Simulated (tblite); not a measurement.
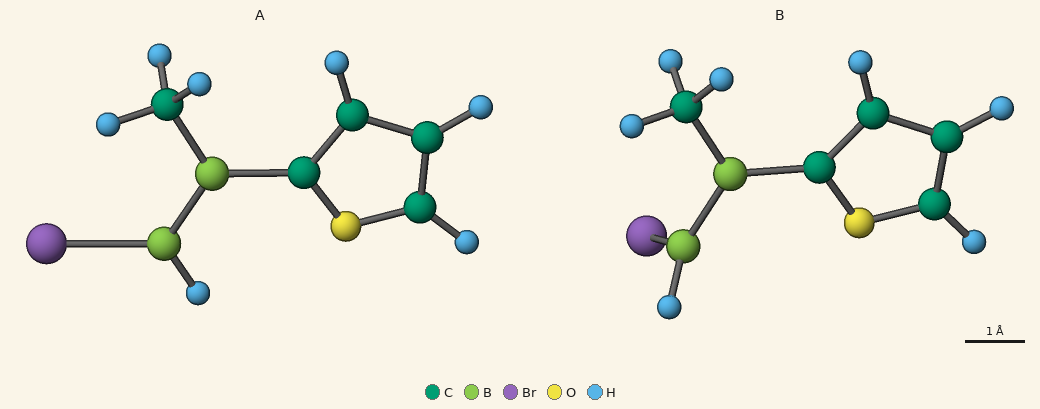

Two geometries of C5H7B2BrO, drawn at one scale. One is the start of a relaxation, the other its converged end. A ball-and-stick model, seen at a tilt.

Computed with GFN2-xTB geometry optimisation, gas phase in tblite. 

Which one is relaxed?

Answer. Structure B is the relaxed one. Over 129 geometry steps the energy falls by 0.541 eV. The Br atom moves most after the best rigid fit: 2.07 Å. By element the largest moves are Br 2.07 Å, H 1.50 Å, C 0.17 Å, B 0.17 Å, O 0.14 Å. Among the contacts that change: B–Br 2.015 → 1.877 Å, C–O 1.315 → 1.370 Å, B–C 1.577 → 1.537 Å, C–H 1.122 → 1.088 Å. Bond angles that change, for instance: B–C–C 125.7° → 132.9°, O–C–H 123.6° → 117.6°, B–C–O 124.6° → 119.4°. Among other motions, torsion angles change about B–B by about 90°.

Cost: the GFN2-xTB geometry optimisation behind this (16 atoms in its input) took 3.5 s (wall time) on one thread of Intel Xeon at 2.5 GHz, with a peak memory of 0.18 GiB. The host was shared with other jobs.
